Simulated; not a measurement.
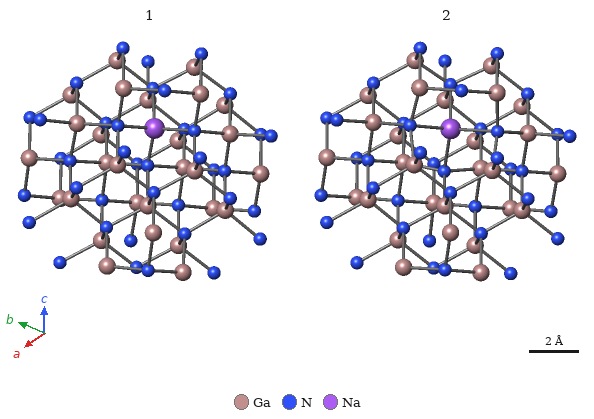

Two geometries of a defect cell of composition Ga47N48Na (cell charge −1), drawn at one scale. One is the start of a relaxation, the other its converged end. A ball-and-stick model of the atoms within 5.8 Å of the atom that moves most (axes of the cell of the calculation (origin shifted)), seen from a free direction.

Method: DFT, PBEsol, PAW, plane waves. Settings: plane-wave cutoff 420 eV; k-point mesh 1 × 1 × 1; mesh shifted by (0.25, 0.25, 0.25); collinear spin; atoms relaxed in a fixed cell; force threshold 0.03 eV/Å; at most 80 steps.

Question: Which one is relaxed?

Answer: Structure 2 is the relaxed one. The atoms of the start lie slightly off their symmetric places, so part of the fall in energy undoes that. Over 4 geometry steps the energy falls by 2.564 eV per cell of the calculation. Largest force component: 3.7 eV/Å at the start, 0.013 eV/Å at the end. The largest moves, 0.29 Å, are those of N atoms. Largest moves by element: N 0.29 Å, Ga 0.06 Å, Na 0.04 Å. The cell stays as it was. Among the contacts that change: N–Na 1.895 → 2.204 Å, N–Na 1.939 → 2.208 Å, N–Na 1.932 → 2.192 Å, N–Na 2.010 → 2.206 Å. Bond angles that change, for instance: Ga–N–Na 112.4° → 101.9°, N–Ga–N 111.6° → 101.4°, Ga–N–Na 111.5° → 101.9°. Cost: 7 s on 1 × NVIDIA GB200 with 8 threads of Arm Neoverse-V2, peak memory 2.1 GiB.

Limits of the set-up: the cell is charged, on a uniform background, and energies carry no finite-size correction.
